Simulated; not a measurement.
**AlBH4S2: molecular dynamics**

The run: molecular dynamics of AlBH4S2. Method and program: RKS CAM-B3LYP/def2-SVP.

One setting was made poor on purpose. It belongs to a series of runs on one base structure; here: dynamics from the start. Figures and captions count atoms from 1; the log counts them from 0 in places.

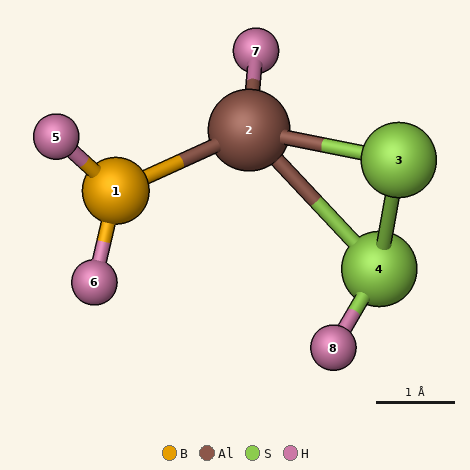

**Figure 1.** The structure as given in the input (ball-and-stick view, seen at a tilt; atoms are numbered from 1 in the order of the input). Sticks mark near contacts. Bond lengths as drawn: Al–B 2.11 Å, Al–H 1.58 Å, Al–S 2.26 to 2.49 Å, B–H 1.21 Å, H–S 1.36 Å and S–S 2.13 Å.

### The input
```yaml
crystal:
  periodic: [false, false, false]
  atoms:
    - { symbol: B, position_ang: [-0.851832, 1.364001, -0.313621] }
    - { symbol: Al, position_ang: [0.896075, 0.177119, -0.269226] }
    - { symbol: S, position_ang: [1.216002, -0.908551, 1.691236] }
    - { symbol: S, position_ang: [0.362703, -2.204375, 0.236182] }
    - { symbol: H, position_ang: [-0.820655, 2.566106, -0.185094] }
    - { symbol: H, position_ang: [-1.964664, 0.900757, -0.422257] }
    - { symbol: H, position_ang: [2.112877, 0.165248, -1.276018] }
    - { symbol: H, position_ang: [-0.950517, -2.060314, 0.538798] }
basis:
  gaussian: { orbitals: def2-SVP }
hamiltonian:
  xc: cam_b3lyp
md:
  timestep: 4.0
  n_steps: 40
  ensemble: nve
  temperature: 500.0
  initial_velocities: maxwell_boltzmann
  seed: 757771
scf:
  lower_state_search: "off"
```

Launched with:
```bash
dft run input.yaml --threads 2 --pin off --max-ram 3072MiB --backend cpu --events-out ev --progress --plain --runs-dir out
```

### Log
```
Engine: dft, aarch64-unknown-linux-gnu
Functional definition: CAM-B3LYP
  parameter alpha = 0.19
  parameter beta = 0.46
  parameter omega = 0.33/bohr
  parameter ac = 0.81
  exchange = (1 - alpha - beta)*b88_x + beta*b88_x_sr(omega) + alpha*exact_x + beta*exact_x_lr(omega)
  correlation = (1 - ac)*vwn5_c + ac*lyp_c
these checks for a lower state are left out or cut short: stability, starts, cluster_reference, orbital_swaps, neighbouring_geometries, increment
900 factors; integrals over basis functions are off by at most 5.1e-4 eV
338 factors; integrals over basis functions are off by at most 1.3e-6 eV
mean field evaluation 1: about -28998.2554 eV, gradient 1.5e1 eV
mean field evaluation 2: about -28998.8422 eV, gradient 1.0e1 eV
mean field evaluation 4: about -28999.1713 eV, gradient 6.8e-1 eV
mean field evaluation 8: about -28999.1884 eV, gradient 1.2e-2 eV
mean field evaluation 16: about -28999.1884 eV, gradient 1.2e-5 eV
mean field -28999.18839731 eV, -1065.7005172451 hartree, gradient 3.6e-6 eV, S^2 0.000000; 0 other end points of the search recorded, 0 dependent functions left out
the calculation of the forces begins
reference -28999.18852390 eV, -1065.7005218974 hartree; 27, 27 occupied and 61, 61 virtual orbitals, 900 factors
md step     0: t =     0.00 fs  T =   500.0 K  F+E_penalty+E_count = -28999.18839731 eV  E_kin = 0.387780 eV  conserved = -28998.80061731 eV  (15 SCF iters)
these checks for a lower state are left out or cut short: stability, starts, cluster_reference, orbital_swaps, neighbouring_geometries, increment
900 factors; integrals over basis functions are off by at most 4.9e-4 eV
338 factors; integrals over basis functions are off by at most 1.2e-6 eV
mean field -28999.09803557 eV, -1065.6971965126 hartree, gradient 1.2e-6 eV, S^2 0.000000; 0 other end points of the search recorded, 0 dependent functions left out
[... from here on the field's lines of each further geometry are left out, up to the last ...]
md step     1: t =     4.00 fs  T =   434.4 K  F+E_penalty+E_count = -28999.09803557 eV  E_kin = 0.336939 eV  conserved = -28998.76109632 eV  (21 SCF iters)
md step     2: t =     8.00 fs  T =   276.4 K  F+E_penalty+E_count = -28998.89000764 eV  E_kin = 0.214329 eV  conserved = -28998.67567826 eV  (20 SCF iters)
md step     3: t =    12.00 fs  T =   158.4 K  F+E_penalty+E_count = -28998.73201595 eV  E_kin = 0.122860 eV  conserved = -28998.60915547 eV  (21 SCF iters)
md step     4: t =    16.00 fs  T =   160.9 K  F+E_penalty+E_count = -28998.82753177 eV  E_kin = 0.124826 eV  conserved = -28998.70270574 eV  (20 SCF iters)
md step     5: t =    20.00 fs  T =   232.7 K  F+E_penalty+E_count = -28998.95373224 eV  E_kin = 0.180500 eV  conserved = -28998.77323218 eV  (20 SCF iters)
md step     6: t =    24.00 fs  T =   288.3 K  F+E_penalty+E_count = -28998.99442398 eV  E_kin = 0.223628 eV  conserved = -28998.77079632 eV  (20 SCF iters)
md step     7: t =    28.00 fs  T =   304.5 K  F+E_penalty+E_count = -28998.93809845 eV  E_kin = 0.236169 eV  conserved = -28998.70192989 eV  (21 SCF iters)
md step     8: t =    32.00 fs  T =   290.8 K  F+E_penalty+E_count = -28998.85288897 eV  E_kin = 0.225567 eV  conserved = -28998.62732165 eV  (21 SCF iters)
md step     9: t =    36.00 fs  T =   246.4 K  F+E_penalty+E_count = -28998.89530326 eV  E_kin = 0.191109 eV  conserved = -28998.70419385 eV  (21 SCF iters)
md step    10: t =    40.00 fs  T =   203.8 K  F+E_penalty+E_count = -28998.88654695 eV  E_kin = 0.158053 eV  conserved = -28998.72849401 eV  (20 SCF iters)
md step    11: t =    44.00 fs  T =   195.3 K  F+E_penalty+E_count = -28998.91820877 eV  E_kin = 0.151429 eV  conserved = -28998.76677986 eV  (22 SCF iters)
md step    12: t =    48.00 fs  T =   195.8 K  F+E_penalty+E_count = -28998.89761072 eV  E_kin = 0.151881 eV  conserved = -28998.74572946 eV  (21 SCF iters)
md step    13: t =    52.00 fs  T =   242.0 K  F+E_penalty+E_count = -28998.93485827 eV  E_kin = 0.187673 eV  conserved = -28998.74718509 eV  (22 SCF iters)
md step    14: t =    56.00 fs  T =   260.2 K  F+E_penalty+E_count = -28998.91420365 eV  E_kin = 0.201779 eV  conserved = -28998.71242438 eV  (21 SCF iters)
md step    15: t =    60.00 fs  T =   273.4 K  F+E_penalty+E_count = -28998.88959294 eV  E_kin = 0.212044 eV  conserved = -28998.67754893 eV  (21 SCF iters)
md step    16: t =    64.00 fs  T =   255.3 K  F+E_penalty+E_count = -28998.91880617 eV  E_kin = 0.197972 eV  conserved = -28998.72083373 eV  (20 SCF iters)
md step    17: t =    68.00 fs  T =   261.2 K  F+E_penalty+E_count = -28998.88771624 eV  E_kin = 0.202585 eV  conserved = -28998.68513111 eV  (21 SCF iters)
md step    18: t =    72.00 fs  T =   290.5 K  F+E_penalty+E_count = -28998.95158636 eV  E_kin = 0.225286 eV  conserved = -28998.72629999 eV  (21 SCF iters)
md step    19: t =    76.00 fs  T =   283.9 K  F+E_penalty+E_count = -28998.96563602 eV  E_kin = 0.220153 eV  conserved = -28998.74548255 eV  (21 SCF iters)
md step    20: t =    80.00 fs  T =   251.0 K  F+E_penalty+E_count = -28998.96495989 eV  E_kin = 0.194686 eV  conserved = -28998.77027348 eV  (20 SCF iters)
md step    21: t =    84.00 fs  T =   208.2 K  F+E_penalty+E_count = -28998.91558321 eV  E_kin = 0.161455 eV  conserved = -28998.75412852 eV  (21 SCF iters)
md step    22: t =    88.00 fs  T =   162.7 K  F+E_penalty+E_count = -28998.78138879 eV  E_kin = 0.126161 eV  conserved = -28998.65522788 eV  (20 SCF iters)
md step    23: t =    92.00 fs  T =   201.7 K  F+E_penalty+E_count = -28998.85267370 eV  E_kin = 0.156418 eV  conserved = -28998.69625531 eV  (20 SCF iters)
md step    24: t =    96.00 fs  T =   194.1 K  F+E_penalty+E_count = -28998.81067223 eV  E_kin = 0.150525 eV  conserved = -28998.66014773 eV  (20 SCF iters)
md step    25: t =   100.00 fs  T =   205.3 K  F+E_penalty+E_count = -28998.90695081 eV  E_kin = 0.159218 eV  conserved = -28998.74773314 eV  (21 SCF iters)
md step    26: t =   104.00 fs  T =   185.2 K  F+E_penalty+E_count = -28998.89455984 eV  E_kin = 0.143615 eV  conserved = -28998.75094477 eV  (21 SCF iters)
md step    27: t =   108.00 fs  T =   201.6 K  F+E_penalty+E_count = -28998.87739269 eV  E_kin = 0.156325 eV  conserved = -28998.72106802 eV  (20 SCF iters)
md step    28: t =   112.00 fs  T =   237.1 K  F+E_penalty+E_count = -28998.93484791 eV  E_kin = 0.183856 eV  conserved = -28998.75099143 eV  (21 SCF iters)
md step    29: t =   116.00 fs  T =   230.2 K  F+E_penalty+E_count = -28998.92618863 eV  E_kin = 0.178559 eV  conserved = -28998.74762968 eV  (21 SCF iters)
md step    30: t =   120.00 fs  T =   210.9 K  F+E_penalty+E_count = -28998.91738401 eV  E_kin = 0.163563 eV  conserved = -28998.75382111 eV  (21 SCF iters)
md step    31: t =   124.00 fs  T =   164.9 K  F+E_penalty+E_count = -28998.81527709 eV  E_kin = 0.127864 eV  conserved = -28998.68741268 eV  (21 SCF iters)
md step    32: t =   128.00 fs  T =   180.3 K  F+E_penalty+E_count = -28998.84369738 eV  E_kin = 0.139800 eV  conserved = -28998.70389698 eV  (20 SCF iters)
md step    33: t =   132.00 fs  T =   228.6 K  F+E_penalty+E_count = -28998.84743118 eV  E_kin = 0.177276 eV  conserved = -28998.67015482 eV  (21 SCF iters)
md step    34: t =   136.00 fs  T =   285.8 K  F+E_penalty+E_count = -28998.92003164 eV  E_kin = 0.221693 eV  conserved = -28998.69833838 eV  (20 SCF iters)
md step    35: t =   140.00 fs  T =   289.4 K  F+E_penalty+E_count = -28998.97403936 eV  E_kin = 0.224474 eV  conserved = -28998.74956540 eV  (20 SCF iters)
md step    36: t =   144.00 fs  T =   274.8 K  F+E_penalty+E_count = -28998.98372093 eV  E_kin = 0.213151 eV  conserved = -28998.77057022 eV  (21 SCF iters)
md step    37: t =   148.00 fs  T =   249.3 K  F+E_penalty+E_count = -28998.91885112 eV  E_kin = 0.193348 eV  conserved = -28998.72550350 eV  (20 SCF iters)
md step    38: t =   152.00 fs  T =   261.9 K  F+E_penalty+E_count = -28998.92051279 eV  E_kin = 0.203121 eV  conserved = -28998.71739178 eV  (20 SCF iters)
the calculation of the forces begins
reference -28998.93514415 eV, -1065.6912103633 hartree; 27, 27 occupied and 61, 61 virtual orbitals, 900 factors
md step    39: t =   156.00 fs  T =   270.8 K  F+E_penalty+E_count = -28998.93501777 eV  E_kin = 0.210016 eV  conserved = -28998.72500200 eV  (20 SCF iters)
these checks for a lower state are left out or cut short: stability, starts, cluster_reference, orbital_swaps, neighbouring_geometries, increment
900 factors; integrals over basis functions are off by at most 4.3e-4 eV
338 factors; integrals over basis functions are off by at most 1.2e-6 eV
mean field -28998.97694756 eV, -1065.6927466103 hartree, gradient 2.0e-6 eV, S^2 0.000000; 0 other end points of the search recorded, 0 dependent functions left out
the calculation of the forces begins
reference -28998.97707257 eV, -1065.6927512045 hartree; 27, 27 occupied and 61, 61 virtual orbitals, 900 factors
md step    40: t =   160.00 fs  T =   305.0 K  F+E_penalty+E_count = -28998.97694756 eV  E_kin = 0.236509 eV  conserved = -28998.74043851 eV  (20 SCF iters)
```

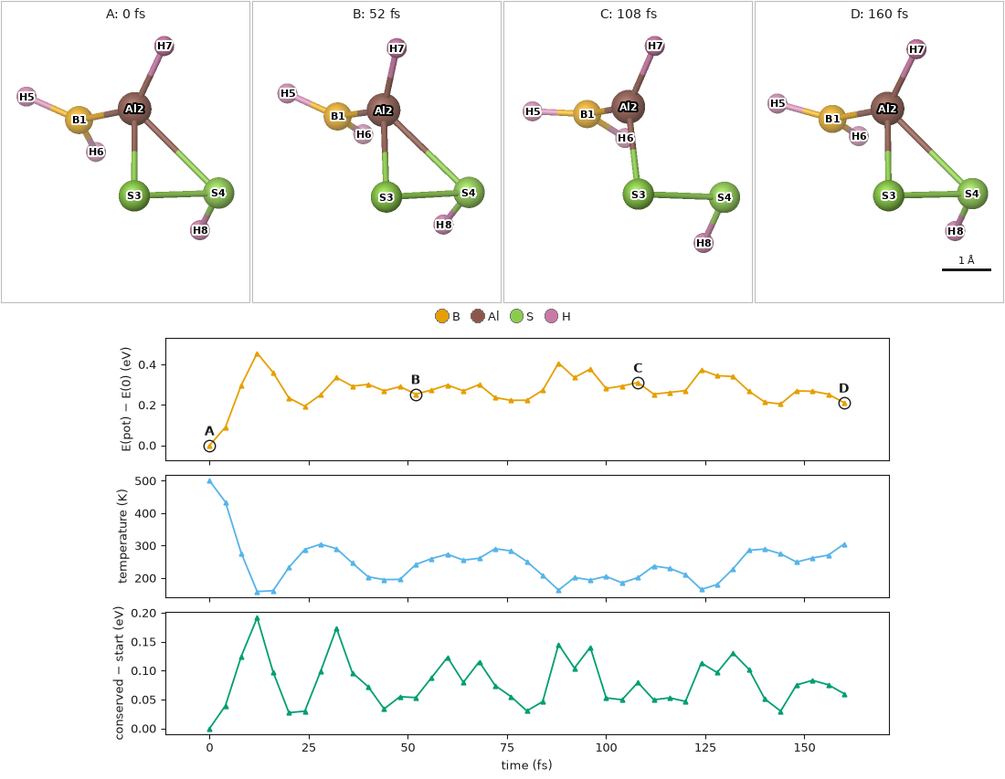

**Figure 2.** Frames of the molecular dynamics (ball-and-stick, seen at a tilt) above the curves, on which the letters mark them. The trajectory kept here has 41 frames over 160 fs. The temperature starts at 500 K, ranges from 158 to 500 K and averages 229 K over the second half. The potential energy ends 0.211 eV above its first value. The conserved quantity stays within 0.19 eV. After an unweighted best fit of the last frame on the first, the root-mean-square displacement is 0.13 Å, and H6 has moved furthest (0.26 Å).

```
Total energy: -28998.97707257 eV, -1065.6927512045 hartree
Atom 0 at    -0.779361     1.366395    -0.286019 Å, force    -0.329103     0.864693    -0.457115 eV/Å
Atom 1 at     0.870123     0.198839    -0.276362 Å, force     1.344134    -0.642065     0.319503 eV/Å
Atom 2 at     1.185904    -0.910092     1.663402 Å, force     0.179270     0.296983     0.665699 eV/Å
Atom 3 at     0.385251    -2.218939     0.262499 Å, force    -1.693427    -0.107972    -0.291227 eV/Å
Atom 4 at    -0.879870     2.543280    -0.031245 Å, force     0.080435    -0.089279     0.191372 eV/Å
Atom 5 at    -1.762511     0.884890    -0.730667 Å, force    -0.791280    -0.236718    -0.046176 eV/Å
Atom 6 at     2.188523     0.135537    -1.157358 Å, force    -0.208222     0.083873    -0.151076 eV/Å
Atom 7 at    -1.011478    -2.086731     0.517947 Å, force     1.418193    -0.169514    -0.230979 eV/Å
Dipole moment:    -0.398100    -0.025349    -0.133282 e Å
Checks for a lower state left out: stability, starts, cluster_reference, orbital_swaps, neighbouring_geometries, increment
```

### Trajectory as extended XYZ (Å, eV, eV/Å), 12 of the 41 frames kept, from step=0 to step=40
```
8
Properties=species:S:1:pos:R:3:forces:R:3 step=0 time_fs=0.0 energy=-28999.18840 temperature=500.0
B    -0.8518    1.3640   -0.3136   -0.0021  -0.0045  -0.0058
Al    0.8961    0.1771   -0.2692    0.0008   0.0084   0.0051
S     1.2160   -0.9086    1.6912    0.0001  -0.0028   0.0013
S     0.3627   -2.2044    0.2362   -0.0001   0.0015  -0.0003
H    -0.8207    2.5661   -0.1851   -0.0001  -0.0020   0.0018
H    -1.9647    0.9008   -0.4223    0.0023   0.0021   0.0014
H     2.1129    0.1652   -1.2760   -0.0009  -0.0033  -0.0030
H    -0.9505   -2.0603    0.5388    0.0002   0.0006  -0.0005
8
Properties=species:S:1:pos:R:3:forces:R:3 step=4 time_fs=16.0 energy=-28998.82753 temperature=160.9
B    -0.8771    1.3164   -0.3741   -0.8776  -0.0503  -0.4159
Al    0.8745    0.1470   -0.2249   -0.2836   0.0695  -0.2548
S     1.2419   -0.9519    1.6914    0.4443   0.5647   0.9437
S     0.3694   -2.1040    0.2283    0.6700  -1.5457  -0.7669
H    -0.7831    2.5179   -0.2564   -0.2055   0.0003   0.0332
H    -2.0466    0.8872   -0.6459    1.2337   0.3857   0.3762
H     1.9094   -0.3209   -1.2843    0.4921   0.5062  -0.3751
H    -0.8904   -2.0093    0.5504   -1.4735   0.0695   0.4596
8
Properties=species:S:1:pos:R:3:forces:R:3 step=7 time_fs=28.0 energy=-28998.93810 temperature=304.5
B    -0.8691    1.3232   -0.4428   -0.8973   0.8213   0.7091
Al    0.8575    0.1245   -0.2192    0.5980   0.9652  -0.8843
S     1.2805   -0.9613    1.7297    0.0882   0.2595  -0.0325
S     0.3425   -2.0895    0.2086    1.1036  -1.2644  -0.3215
H    -0.9586    2.5761   -0.2342    0.1622  -1.2512  -0.3810
H    -1.9687    0.7727   -0.6498    0.6209   0.4065  -0.0516
H     2.0081    0.1324   -1.3820   -0.3047  -0.0705   0.5852
H    -0.8964   -2.0406    0.6205   -1.3709   0.1335   0.3766
8
Properties=species:S:1:pos:R:3:forces:R:3 step=11 time_fs=44.0 energy=-28998.91821 temperature=195.3
B    -0.8980    1.3225   -0.4517    0.2381  -0.5079  -0.4817
Al    0.8552    0.1662   -0.2415    0.7081   0.5566   0.7664
S     1.3322   -0.9613    1.7689   -0.7472  -0.1857  -1.2410
S     0.2967   -2.1386    0.1969    1.3642   0.0013   0.3443
H    -0.9829    2.5066   -0.4324    0.0289   0.4883   0.2761
H    -1.8716    0.7748   -0.8819   -0.4512  -0.1088   0.0536
H     2.1862    0.5644   -1.0653   -0.3581  -0.4317   0.0344
H    -0.9649   -1.9534    0.5545   -0.7828   0.1880   0.2479
8
Properties=species:S:1:pos:R:3:forces:R:3 step=15 time_fs=60.0 energy=-28998.88959 temperature=273.4
B    -0.9470    1.2897   -0.5325    0.5696  -0.1117   0.5599
Al    0.8886    0.2459   -0.1969    0.3861  -0.6717   0.0098
S     1.3317   -0.9721    1.7221   -0.7314  -0.0234  -0.7823
S     0.2899   -2.1840    0.2278   -1.4634   1.1917   0.7932
H    -0.9051    2.4468   -0.2512   -0.0794   0.5301  -0.0509
H    -2.0321    0.9041   -0.8471   -0.1812  -0.2663  -0.2173
H     2.2448    0.2924   -1.0475   -0.3450   0.1444  -0.0031
H    -1.0721   -1.7448    0.4967    1.8447  -0.7932  -0.3092
8
Properties=species:S:1:pos:R:3:forces:R:3 step=18 time_fs=72.0 energy=-28998.95159 temperature=290.5
B    -0.9506    1.2927   -0.5403    1.2169  -0.5813   0.7959
Al    0.9252    0.2741   -0.1483   -0.1732  -0.2140  -1.3007
S     1.2953   -0.9811    1.6487    0.1705   0.3138   0.7199
S     0.2984   -2.1915    0.2702    0.8313  -0.4537  -0.6834
H    -0.9955    2.4256   -0.2613   -0.0518   1.1567   0.0816
H    -1.9822    0.8631   -0.8959   -0.6391  -0.5359  -0.4344
H     2.1062    0.2281   -1.2734   -0.3323   0.1529   0.5073
H    -0.9498   -1.8797    0.5517   -1.0223   0.1614   0.3138
8
Properties=species:S:1:pos:R:3:forces:R:3 step=22 time_fs=88.0 energy=-28998.78139 temperature=162.7
B    -0.8808    1.3142   -0.4544   -0.6779   0.4771  -1.1549
Al    0.9316    0.2999   -0.1487    0.0772   0.2927  -0.8018
S     1.2636   -0.9721    1.6045    0.7948   0.3218   1.3458
S     0.3032   -2.2200    0.2920   -2.1351  -0.5170  -0.0924
H    -1.2159    2.5252   -0.4713    0.2957  -1.0265   0.3318
H    -1.6756    0.5757   -1.0853    0.2668   0.5626   0.6095
H     2.0580    0.3910   -1.3267   -0.3301  -0.1089   0.5025
H    -1.0515   -2.1570    0.8039    1.7085  -0.0018  -0.7405
8
Properties=species:S:1:pos:R:3:forces:R:3 step=25 time_fs=100.0 energy=-28998.90695 temperature=205.3
B    -0.8296    1.3361   -0.4688   -0.5529  -1.2133  -0.0915
Al    0.9167    0.3323   -0.1784    1.1216  -0.3633  -0.0780
S     1.2745   -0.9489    1.6357   -0.1078  -0.0437  -0.0292
S     0.2810   -2.2698    0.2738    1.1231   0.2020  -0.3293
H    -1.2879    2.3777   -0.2641   -0.2460   1.2697   0.1937
H    -1.6341    0.5408   -0.9092   -0.1653   0.1367  -0.1431
H     2.1570    0.4075   -1.2019   -0.2643  -0.1173   0.1765
H    -0.9128   -2.2456    0.8348   -0.9084   0.1291   0.3009
8
Properties=species:S:1:pos:R:3:forces:R:3 step=29 time_fs=116.0 energy=-28998.92619 temperature=230.2
B    -0.9190    1.3423   -0.4579   -0.5668  -0.5427  -0.3084
Al    0.9536    0.3422   -0.2082    0.1641  -0.8278  -0.0244
S     1.2796   -0.9233    1.6722   -0.6404  -0.4166  -0.8498
S     0.2767   -2.3167    0.2551   -0.2199   1.0842   0.9662
H    -1.0353    2.4772   -0.0636   -0.1506   0.0565  -0.0615
H    -1.9542    0.8059   -0.9576    1.0234   0.5400   0.4875
H     2.2738    0.2954   -1.1430   -0.4751   0.1794   0.1658
H    -1.0183   -2.1521    0.7387    0.8653  -0.0730  -0.3754
8
Properties=species:S:1:pos:R:3:forces:R:3 step=33 time_fs=132.0 energy=-28998.84743 temperature=228.6
B    -0.9681    1.3592   -0.4185    2.2764   0.4135   0.5728
Al    0.9730    0.2880   -0.2199   -0.8168   0.0546  -0.5176
S     1.2415   -0.9262    1.6524   -0.0918  -0.1785  -0.1664
S     0.3161   -2.2969    0.2797   -1.4636   1.0076   0.3499
H    -0.9126    2.5047   -0.0227   -0.0277   0.0062   0.1009
H    -1.9891    1.1205   -0.8996   -1.2009  -0.6752  -0.5503
H     2.2015    0.4794   -1.2694   -0.3933  -0.1218   0.4548
H    -1.0650   -1.9468    0.5027    1.7177  -0.5063  -0.2440
8
Properties=species:S:1:pos:R:3:forces:R:3 step=36 time_fs=144.0 energy=-28998.98372 temperature=274.8
B    -0.8653    1.3892   -0.3860   -0.1162  -1.6265   0.0608
Al    0.9259    0.2409   -0.2366   -0.2360   0.4708  -0.2997
S     1.2051   -0.9360    1.6282    0.5029   0.6223   1.0778
S     0.3555   -2.2531    0.3013   -0.5738  -0.3483  -1.0479
H    -0.9423    2.4527    0.0835   -0.0406   1.1406   0.2415
H    -1.9175    0.9097   -0.7690    0.1405   0.2091  -0.1083
H     2.1176    0.5515   -1.2154    0.2274  -0.2816  -0.0350
H    -0.9570   -1.8977    0.3917    0.0958  -0.1864   0.1109
8
Properties=species:S:1:pos:R:3:forces:R:3 step=40 time_fs=160.0 energy=-28998.97695 temperature=305.0
B    -0.7794    1.3664   -0.2860   -0.3291   0.8647  -0.4571
Al    0.8701    0.1988   -0.2764    1.3441  -0.6421   0.3195
S     1.1859   -0.9101    1.6634    0.1793   0.2970   0.6657
S     0.3853   -2.2189    0.2625   -1.6934  -0.1080  -0.2912
H    -0.8799    2.5433   -0.0312    0.0804  -0.0893   0.1914
H    -1.7625    0.8849   -0.7307   -0.7913  -0.2367  -0.0462
H     2.1885    0.1355   -1.1574   -0.2082   0.0839  -0.1511
H    -1.0115   -2.0867    0.5179    1.4182  -0.1695  -0.2310
```

### Summary

- outcome: finished
- mean temperature over the second half: 229 K
- trajectory: 40 steps, 160 fs
- ensemble: nve
- temperature in the input: 500.0 K
- time step: 4.0 fs
- potential energy (last step): −28998.9771 eV
- mean-field energy (last step): −28998.9771 eV
- largest force (length of the vector) (last step): 1.722 eV/Å
- hardware: 2 threads of Arm Neoverse N1, 16 GiB of memory available, shared host
- wall time: 1.7 min (CPU time 3.4 min)
- peak memory: 0.18 GiB

### Remarks

A deliberately poor setting: time step. So short a trajectory is not equilibrated.
